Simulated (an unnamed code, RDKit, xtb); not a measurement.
**C3H7AlN2: which of the isomers drawn lies lowest?**

A sample of isomers of C3H7AlN2 is drawn. Aim: find which of them has the lowest free energy at 298.15 K, then its properties. The sample is small against all isomers, and the most stable one of this formula need not be in it.

Plan: many cheap relaxations first (GFN2-xTB), then density-functional screening, relaxation at r2SCAN-D4/def2-SVP, vibrations (at GFN2-xTB) and a final energy. The numbers are computed, not measured.

## (1) Possible bonding patterns

Isomers were taken from a list of plausible structures; this is a sample, not all of them. That gives 3 candidates.

| label | SMILES | spin |
| --- | --- | --- |
| c046 | [CH3][Al]([C]#N)[CH2]N | singlet |
| c748 | [CH3][Al]([NH2])[CH2]C#N | singlet |
| c978 | N#C[CH2][AlH][CH2]N | singlet |

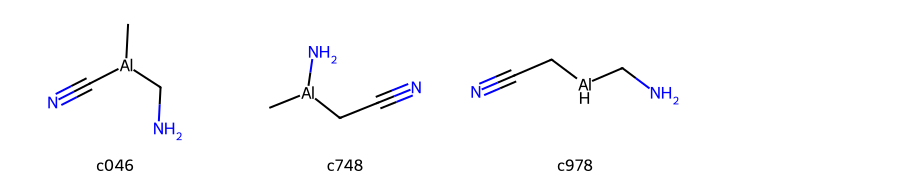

Structural formulas of the candidates.

Candidates are built by distance geometry, with a force field where one applies, in up to four conformers (letters a to d).

## (2) Search with GFN2-xTB

All 9 starts are relaxed the same way. One of them, c978a (taken from a list of positional isomers, embedded by distance geometry and UFF), in full:

The input, start.xyz:

```xyz
13
c978a
C     -0.770521     0.320979     2.084590
C     -0.578506     1.525339     1.293013
C     -0.085021    -0.249990    -1.655090
Al     0.519318     1.131083    -0.337775
N     -0.887730    -0.651683     2.772789
N     -0.218043    -1.545382    -0.951466
H     -0.111783     2.338650     1.912135
H     -1.604008     1.852242     0.951669
H      1.872553     1.905909    -0.571289
H     -1.079403     0.067339    -2.079931
H      0.682867    -0.282582    -2.435267
H     -0.407374    -2.237413    -1.739913
H     -1.056208    -1.505166    -0.373839
```

Run with:

```bash
$ xtb start.xyz --gfn 2 --opt
```

The program printed, shortened:

```text
* xtb version 6.7.1
[...]
          :  # basis functions                  37          :
[...]
          :  # electrons                        32          :
[...]
          :  Hamiltonian                  GFN2-xTB          :
[...]
          :  net charge                          0          :
          :  unpaired electrons                  0          :
[...]
   *** convergence criteria satisfied after 14 iterations ***
[...]
   *** GEOMETRY OPTIMIZATION CONVERGED AFTER 39 ITERATIONS ***
[...]
   *** convergence criteria satisfied after 3 iterations ***
[...]
         ::                     SUMMARY                     ::
         :::::::::::::::::::::::::::::::::::::::::::::::::::::
         :: total energy             -16.831295657569 Eh    ::
         :: gradient norm              0.000794018344 Eh/a0 ::
         :: HOMO-LUMO gap              4.400890759621 eV    ::
         ::.................................................::
         :: SCC energy               -17.091627778440 Eh    ::
         :: -> isotropic ES            0.046083948380 Eh    ::
         :: -> anisotropic ES          0.006681516014 Eh    ::
         :: -> anisotropic XC          0.019284164622 Eh    ::
         :: -> dispersion             -0.007738830715 Eh    ::
         :: repulsion energy           0.260332120871 Eh    ::
         :: add. restraining           0.000000000000 Eh    ::
         :: total charge              -0.000000000000 e     ::
         :::::::::::::::::::::::::::::::::::::::::::::::::::::
[...]
        16        2.0000           -0.3703273             -10.0771 (HOMO)
        17                         -0.2085975              -5.6762 (LUMO)
[...]
     #   Z          covCN         q      C6AA      α(0)
     1   6 C        2.029     0.118    28.113     8.563
     2   6 C        3.658    -0.162    23.968     7.027
     3   6 C        3.585    -0.134    23.854     7.084
     4  13 Al       3.458     0.320    94.444    19.803
     5   7 N        0.911    -0.307    27.912     7.641
     6   7 N        3.384    -0.258    26.687     7.673
     7   1 H        0.924     0.073     2.054     2.241
     8   1 H        0.924     0.074     2.042     2.235
     9   1 H        0.885    -0.147     7.575     4.308
    10   1 H        0.924     0.033     2.547     2.496
    11   1 H        0.924     0.037     2.492     2.469
    12   1 H        0.860     0.166     1.295     1.782
    13   1 H        0.860     0.188     1.169     1.693
[...]
     #   Z sym  total        # sym  WBO       # sym  WBO       # sym  WBO
 ---------------------------------------------------------------------------
     1   6 C    3.947 --     5 N    2.740     2 C    1.094
     2   6 C    3.922 --     1 C    1.094     7 H    0.896     8 H    0.895
                             4 Al   0.846     5 N    0.101
     3   6 C    3.762 --    10 H    0.955    11 H    0.945     6 N    0.917
                             4 Al   0.863
     4  13 Al   3.516 --     9 H    0.871     3 C    0.863     2 C    0.846
                             6 N    0.566
     5   7 N    2.989 --     1 C    2.740     2 C    0.101
     6   7 N    3.400 --    12 H    0.946    13 H    0.929     3 C    0.917
                             4 Al   0.566
     7   1 H    0.995 --     2 C    0.896
     8   1 H    0.995 --     2 C    0.895
     9   1 H    0.978 --     4 Al   0.871
[...]
molecular dipole:
                 x           y           z       tot (Debye)
 q only:        0.395       0.198      -0.692
   full:        0.408       0.122      -0.724       2.135
molecular quadrupole (traceless):
[...]
          | TOTAL ENERGY              -16.831295657569 Eh   |
          | GRADIENT NORM               0.000794018344 Eh/α |
          | HOMO-LUMO GAP               4.400890759621 eV   |
           -------------------------------------------------
[...]
```

## (3) The minima found

9 of the 9 relaxations converged; 2 ended on a minimum already found. 7 distinct structures remain:

| label | start | SMILES after | spin | energy (kcal/mol) | note |
| --- | --- | --- | --- | --- | --- |
| c748b | drawn | [CH3][Al]([NH2])[CH2]C#N | singlet | 0.0 |  |
| c978a | drawn | [N][C][CH2][AlH]1[CH2][NH2]1 ‡ | singlet | 18.8 | bonds changed |
| c978c | drawn | [N][C][CH2][AlH]1[CH2][NH2]1 ‡ | singlet | 20.8 | bonds changed |
| c978d | drawn | N#C[CH2][AlH][CH2]N | singlet | 31.1 |  |
| c046a | drawn | [CH3][Al]1([C][N])[CH2][NH2]1 ‡ | singlet | 33.4 | bonds changed |
| c046c | drawn | [CH3][Al]1([C][N])[CH2][NH2]1 ‡ | singlet | 38.6 | bonds changed |
| c046b | drawn | [CH3][Al]([C]#N)[CH2]N | singlet | 43.2 |  |

‡ marks the bonded skeleton alone, with all bonds drawn single: no Lewis structure was assigned that passes a check against the bond lengths.

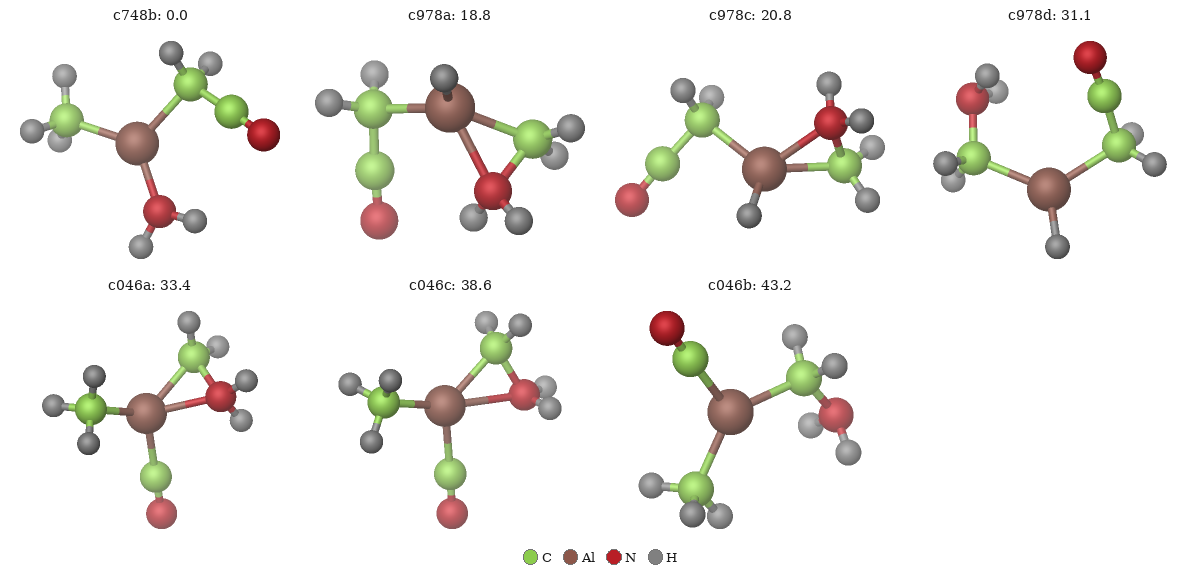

The 7 lowest minima that did not fall apart, with their GFN2-xTB energies in kcal/mol.

## (4) Single points on the low minima

A choice of the minima (the low ones first, few conformers of a pattern, up to a cap) and the lowest that fell apart get a single point at r2SCAN-D4/def2-SVP on the tight-binding geometry, and one at HF/STO-3G for comparison. The lowest singlets are also tried as triplets at the same geometry (label ending in t). The first, c748b:

The input, input.yaml:

```yaml
crystal:
  periodic: [false, false, false]
  atoms:
    - {symbol: C, position_ang: [-1.571158, -0.676709, 0.058488]}
    - {symbol: C, position_ang: [0.708202, 1.455815, 1.512630]}
    - {symbol: C, position_ang: [1.562742, 2.497089, 1.050956]}
    - {symbol: Al, position_ang: [-0.474650, 0.972205, -0.069868]}
    - {symbol: N, position_ang: [-0.415873, 2.101316, -1.433043]}
    - {symbol: N, position_ang: [2.236173, 3.333962, 0.646196]}
    - {symbol: H, position_ang: [-2.621870, -0.468147, -0.159700]}
    - {symbol: H, position_ang: [-1.530700, -1.138924, 1.049671]}
    - {symbol: H, position_ang: [-1.252689, -1.434135, -0.662971]}
    - {symbol: H, position_ang: [0.222377, 2.888476, -1.474056]}
    - {symbol: H, position_ang: [-0.957763, 2.088824, -2.288470]}
    - {symbol: H, position_ang: [0.138505, 1.818502, 2.375738]}
    - {symbol: H, position_ang: [1.317218, 0.608957, 1.849249]}
basis:
  gaussian:
    orbitals: def2-SVP
output:
  orbitals: {seedname: orbitals}
hamiltonian:
  xc: r2scan
  dispersion: d4
scf:
  lower_state_search: off
```

Run with:

```bash
$ dft run input.yaml --threads 2 --pin off --max-ram 5220MiB --events-out events.jsonl --progress --plain --runs-dir runs
```

The program printed, shortened:

```text
Warning: RAYON_NUM_THREADS=2 ignored (pool sized by the plan → 2); use --threads N
Functional definition: r2SCAN
  name "r2SCAN"
[...]
1417 factors; their error is unknown
[...]
mean field -12791.90842163 eV, -470.0939638280 hartree, gradient 4.3e-6 eV, S^2 0.000000; 0 other end points of the search recorded, 0 dependent functions left out
reference -12791.90843281 eV, -470.0939642387 hartree; 26, 26 occupied and 97, 97 virtual orbitals, 1417 factors
Total energy: -12791.97625917 eV, -470.0964568116 hartree
Checks for a lower state left out: stability, starts, cluster_reference, orbital_swaps, neighbouring_geometries, increment
```

It took 8.7 s on 2 threads of Intel Xeon at 2.50GHz (Skylake/Cascade Lake), shared host.

Relative energies in kcal/mol, each column from its lowest structure that stays in one piece:

| label | SMILES | spin | GFN2-xTB | HF/STO-3G | r2SCAN-D4/def2-SVP |
| --- | --- | --- | --- | --- | --- |
| c748b | [CH3][Al]([NH2])[CH2]C#N | singlet | 0.0 | 0.0 | 0.0 |
| c046a | [CH3][Al]1([C][N])[CH2][NH2]1 ‡ | singlet | 33.4 | 6.7 | 18.6 |
| c978a | [N][C][CH2][AlH]1[CH2][NH2]1 ‡ | singlet | 18.8 | 33.4 | 32.6 |
| c978c | [N][C][CH2][AlH]1[CH2][NH2]1 ‡ | singlet | 20.8 | 37.3 | 38.6 |
| c046c | [CH3][Al]1([C][N])[CH2][NH2]1 ‡ | singlet | 38.6 | 36.3 | 43.6 |
| c978d | N#C[CH2][AlH][CH2]N | singlet | 31.1 | 47.9 | 50.8 |
| c748bt | [CH3][Al]([NH2])[CH2]C#N | triplet | – | – | 118.4 |
| c046at | [CH3][Al]1([C][N])[CH2][NH2]1 ‡ | triplet | – | – | 143.3 |
| c978at | [N][C][CH2][AlH]1[CH2][NH2]1 ‡ | triplet | – | – | 160.6 |

‡ marks the bonded skeleton alone, with all bonds drawn single: no Lewis structure was assigned that passes a check against the bond lengths.

## (5) Third filter: density-functional geometries

3 candidates are relaxed at r2SCAN-D4/def2-SVP (chosen among the lowest in one piece). The first, c748b:

The input, input.yaml:

```yaml
crystal:
  periodic: [false, false, false]
  atoms:
    - symbol: C
      position_ang: [-1.571158, -0.676709, 0.058488]
    - symbol: C
      position_ang: [0.708202, 1.455815, 1.512630]
    - symbol: C
      position_ang: [1.562742, 2.497089, 1.050956]
    - symbol: Al
      position_ang: [-0.474650, 0.972205, -0.069868]
    - symbol: N
      position_ang: [-0.415873, 2.101316, -1.433043]
    - symbol: "N"
      position_ang: [2.236173, 3.333962, 0.646196]
    - symbol: H
      position_ang: [-2.621870, -0.468147, -0.159700]
    - symbol: H
      position_ang: [-1.530700, -1.138924, 1.049671]
    - symbol: H
      position_ang: [-1.252689, -1.434135, -0.662971]
    - symbol: H
      position_ang: [0.222377, 2.888476, -1.474056]
    - symbol: H
      position_ang: [-0.957763, 2.088824, -2.288470]
    - symbol: H
      position_ang: [0.138505, 1.818502, 2.375738]
    - symbol: H
      position_ang: [1.317218, 0.608957, 1.849249]
basis:
  gaussian: {orbitals: def2-SVP}
hamiltonian: {xc: {name: r2SCAN}, dispersion: d4}
relax: {f_tol: 0.006}
scf: {lower_state_search: "off"}
```

Run with:

```bash
$ dft run input.yaml --threads 2 --pin off --max-ram 5220MiB --events-out events.jsonl --progress --plain --runs-dir runs
```

The program printed, shortened:

```text
Warning: RAYON_NUM_THREADS=2 ignored (pool sized by the plan → 2); use --threads N
[...]
Functional definition: r2SCAN
  name "r2SCAN"
[...]
1417 factors; their error is unknown
[...]
mean field -12791.90842131 eV, -470.0939638164 hartree, gradient 8.3e-6 eV, S^2 0.000000; 0 other end points of the search recorded, 0 dependent functions left out
[...]
reference -12791.90843249 eV, -470.0939642271 hartree; 26, 26 occupied and 97, 97 virtual orbitals, 1417 factors
relax step   1: F+E_penalty+E_count = -12791.97624768 eV  Δ(F+E_penalty+E_count) = +0.000e0 eV  max|allowed force component| = 1.780e0 eV/Å  Δτ_max = 0.0000 Å  (20 SCF iters, accepted)
[...]
relax step   8: F+E_penalty+E_count = -12792.06851789 eV  Δ(F+E_penalty+E_count) = -6.740e-4 eV  max|allowed force component| = 8.313e-2 eV/Å  Δτ_max = 0.0787 Å  (20 SCF iters, accepted)
[...]
Atom 4 at    -0.473688     2.117438    -1.357335 Å, force    -0.002675     0.004531    -0.000901 eV/Å
Atom 5 at     2.095177     3.539143     0.707993 Å, force    -0.000554     0.001665    -0.000997 eV/Å
Atom 6 at    -2.298590    -0.709479    -0.802652 Å, force     0.001640    -0.000481     0.002315 eV/Å
Atom 7 at    -2.256747    -0.599024     0.970378 Å, force     0.001875    -0.000609    -0.002937 eV/Å
Atom 8 at    -1.037950    -1.554221     0.122045 Å, force    -0.001127     0.000237    -0.000355 eV/Å
Atom 9 at     0.146107     2.925131    -1.374728 Å, force     0.001635    -0.000825     0.000559 eV/Å
Atom 10 at    -1.059871     2.115550    -2.185944 Å, force     0.000760    -0.002311     0.000359 eV/Å
Atom 11 at     0.346741     1.469538     2.370865 Å, force     0.000197    -0.000644    -0.001219 eV/Å
Atom 12 at     1.565157     0.510808     1.516463 Å, force     0.000205    -0.000260    -0.000158 eV/Å
Dipole moment:    -0.567180    -0.665247    -0.059382 e Å
Checks for a lower state left out: stability, starts, cluster_reference, orbital_swaps, neighbouring_geometries, increment
```

It took 4 min on 2 threads of Intel Xeon at 2.50GHz (Skylake/Cascade Lake), shared host.

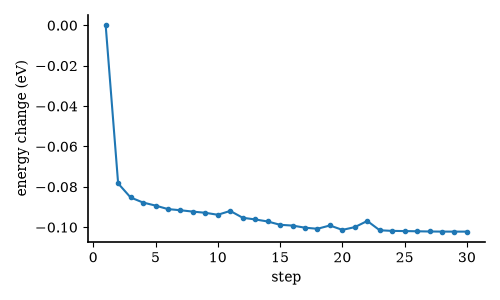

Energy along the run, all evaluated steps.

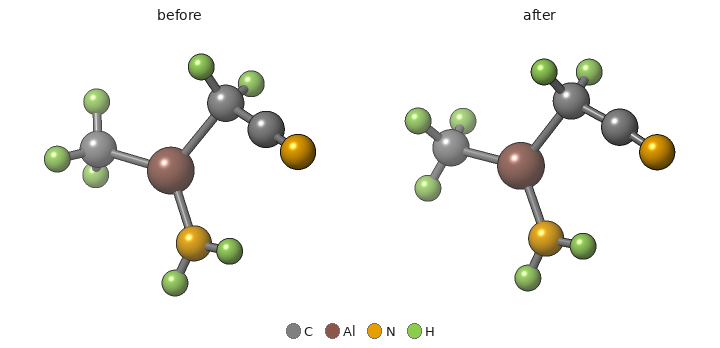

Before and after, at one scale.

After the run. Bond lengths: C2–C3 1.442 Å, C1–Al4 1.947 Å, C2–Al4 1.997 Å, Al4–N5 1.767 Å, C3–N6 1.167 Å, C1–H7 1.102 Å, C1–H8 1.104 Å, C1–H9 1.104 Å, N5–H10 1.018 Å, N5–H11 1.015 Å, C2–H12 1.105 Å, C2–H13 1.105 Å. Some angles: C2–C3–N6 175.3°, C3–C2–Al4 109.4°, C1–Al4–C2 121.4°, C1–Al4–N5 124.9°, C2–Al4–N5 113.8°, C3–C2–H12 110.2°, C3–C2–H13 110.2°, Al4–C2–H12 110.3°, Al4–C2–H13 110.3°, Al4–C1–H7 112.7°.

## (6) The relaxed candidates

| label | spin | r2SCAN-D4/def2-SVP (kcal/mol) | r2SCAN-D4/def2-SVP, relaxed (kcal/mol) | time |
| --- | --- | --- | --- | --- |
| c748b | singlet | 0.0 | 0.0 | 4 min |
| c046a | singlet | 18.6 | 17.9 | 85 s |
| c978a | singlet | 32.6 | 30.1 | 95 s |

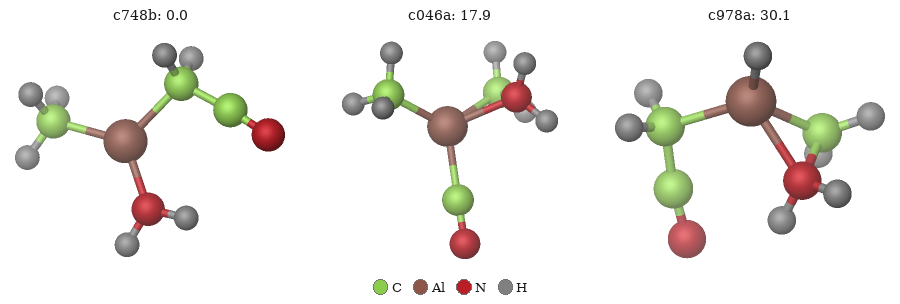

The relaxed structures, with energies at r2SCAN-D4/def2-SVP in kcal/mol.

## (7) Harmonic analysis of the finalists

The lowest few in one piece go on as finalists. In this search the thermal terms come from GFN2-xTB at its own nearest minimum. The first, c748b:

The input, start.xyz:

```xyz
13
c748b
C     -1.624838    -0.620861     0.065258
C      0.857811     1.351243     1.398482
C      1.571002     2.558440     1.061186
Al    -0.469798     0.943524    -0.037192
N     -0.473688     2.117438    -1.357335
N      2.095177     3.539143     0.707993
H     -2.298590    -0.709479    -0.802652
H     -2.256747    -0.599024     0.970378
H     -1.037950    -1.554221     0.122045
H      0.146107     2.925131    -1.374728
H     -1.059871     2.115550    -2.185944
H      0.346741     1.469538     2.370865
H      1.565157     0.510808     1.516463
```

Run with:

```bash
$ xtb start.xyz --gfn 2 --ohess tight
```

The program printed, shortened:

```text
* xtb version 6.7.1
[...]
          :  # basis functions                  37          :
[...]
          :  # electrons                        32          :
[...]
          :  Hamiltonian                  GFN2-xTB          :
[...]
          :  net charge                          0          :
          :  unpaired electrons                  0          :
[...]
   *** convergence criteria satisfied after 14 iterations ***
[...]
   *** GEOMETRY OPTIMIZATION CONVERGED AFTER 9 ITERATIONS ***
[...]
   *** convergence criteria satisfied after 3 iterations ***
[...]
         ::                     SUMMARY                     ::
         :::::::::::::::::::::::::::::::::::::::::::::::::::::
         :: total energy             -16.860804009793 Eh    ::
         :: gradient norm              0.000152640890 Eh/a0 ::
         :: HOMO-LUMO gap              4.250585047578 eV    ::
         ::.................................................::
         :: SCC energy               -17.140171131782 Eh    ::
         :: -> isotropic ES            0.051499049814 Eh    ::
         :: -> anisotropic ES          0.004866693024 Eh    ::
         :: -> anisotropic XC          0.015733373278 Eh    ::
         :: -> dispersion             -0.006676925883 Eh    ::
         :: repulsion energy           0.279367121990 Eh    ::
         :: add. restraining           0.000000000000 Eh    ::
         :: total charge               0.000000000000 e     ::
         :::::::::::::::::::::::::::::::::::::::::::::::::::::
[...]
        16        2.0000           -0.3794294             -10.3248 (HOMO)
        17                         -0.2232232              -6.0742 (LUMO)
[...]
molecular dipole:
                 x           y           z       tot (Debye)
 q only:       -0.907      -0.917      -0.264
   full:       -1.103      -1.341      -0.069       4.416
molecular quadrupole (traceless):
[...]
          | TOTAL ENERGY              -16.860804009801 Eh   |
          | TOTAL ENTHALPY            -16.759210652204 Eh   |
          | TOTAL FREE ENERGY         -16.803086065928 Eh   |
          | GRADIENT NORM               0.000152504912 Eh/α |
[...]
```

## (8) Zero-point energy and free-energy terms

As xtb prints them, at 298.15 K, with its own treatment of low modes:

| label | SMILES | spin | lowest mode (cm⁻¹) | zero-point (kcal/mol) | G − E (kcal/mol) |
| --- | --- | --- | --- | --- | --- |
| c748b | [CH3][Al]([NH2])[CH2]C#N | singlet | 74i | 57.4 | 36.2 |
| c046a | [CH3][Al]1([C][N])[CH2][NH2]1 ‡ | singlet | 71 | 58.7 | 37.1 |
| c978a | [N][C][CH2][AlH]1[CH2][NH2]1 ‡ | singlet | 47 | 57.6 | 36.9 |

‡ marks the bonded skeleton alone, with all bonds drawn single: no Lewis structure was assigned that passes a check against the bond lengths.

c748b keeps an imaginary mode, so the thermal terms were not taken at a true minimum.

## (9) The final energy

Each finalist gets a single point at CCSD(T)/def2-SVP + MP2/def2-TZVPP - MP2/def2-SVP.

c748b, CCSD(T)/def2-SVP:

The input, input.yaml:

```yaml
crystal:
  periodic: [false, false, false]
  atoms:
    - {symbol: C, position_ang: [-1.624838, -0.620861, 0.065258]}
    - {symbol: C, position_ang: [0.857811, 1.351243, 1.398482]}
    - {symbol: C, position_ang: [1.571002, 2.558440, 1.061186]}
    - {symbol: Al, position_ang: [-0.469798, 0.943524, -0.037192]}
    - {symbol: "N", position_ang: [-0.473688, 2.117438, -1.357335]}
    - {symbol: "N", position_ang: [2.095177, 3.539143, 0.707993]}
    - {symbol: H, position_ang: [-2.298590, -0.709479, -0.802652]}
    - {symbol: H, position_ang: [-2.256747, -0.599024, 0.970378]}
    - {symbol: H, position_ang: [-1.037950, -1.554221, 0.122045]}
    - {symbol: H, position_ang: [0.146107, 2.925131, -1.374728]}
    - {symbol: H, position_ang: [-1.059871, 2.115550, -2.185944]}
    - {symbol: H, position_ang: [0.346741, 1.469538, 2.370865]}
    - {symbol: H, position_ang: [1.565157, 0.510808, 1.516463]}
basis:
  gaussian:
    orbitals: def2-SVP
correlation:
  method: ccsd_t
  frozen_orbitals: {C: 1, "N": 1, H: 0, Al: 5}
```

Run with:

```bash
$ dft run input.yaml --threads 2 --pin off --max-ram 5220MiB --events-out events.jsonl --progress --plain --runs-dir runs
```

The program printed, shortened:

```text
Warning: RAYON_NUM_THREADS=2 ignored (pool sized by the plan → 2); use --threads N
Functional definition: HF
  name "HF"
[...]
1248 factors; integrals over basis functions are off by at most 1.2e-3 eV
[...]
mean field -12743.03933246 eV, -468.2980579256 hartree, gradient 9.2e-7 eV, S^2 0.000000; 0 other end points of the search recorded, 0 dependent functions left out
10 core orbitals not correlated: weight in the atoms' cores, before any rotation towards them, 1.000 or more for the frozen orbitals, at most 0.000 for the correlated occupied ones
reference -12743.03933246 eV, -468.2980579256 hartree; 16, 16 occupied and 97, 97 virtual orbitals, 1248 factors
second order -21.72256010 eV of doubles, -0.00000000 eV of singles
cycle   1  -22.22535952 eV  change   -5.0e-1 eV  update   1.1e-1
[...]
cycle  10  -23.01117544 eV  change    2.4e-5 eV  update   8.7e-6
perturbative correction -0.78518828 eV, -0.0288551372 hartree
Total energy: -12766.83569618 eV, -469.1725581627 hartree
```

Wall time 45 s (2 threads of Intel Xeon at 2.50GHz (Skylake/Cascade Lake), shared host); peak memory 0.72 GiB.

(Continued in part 2 of 2.)
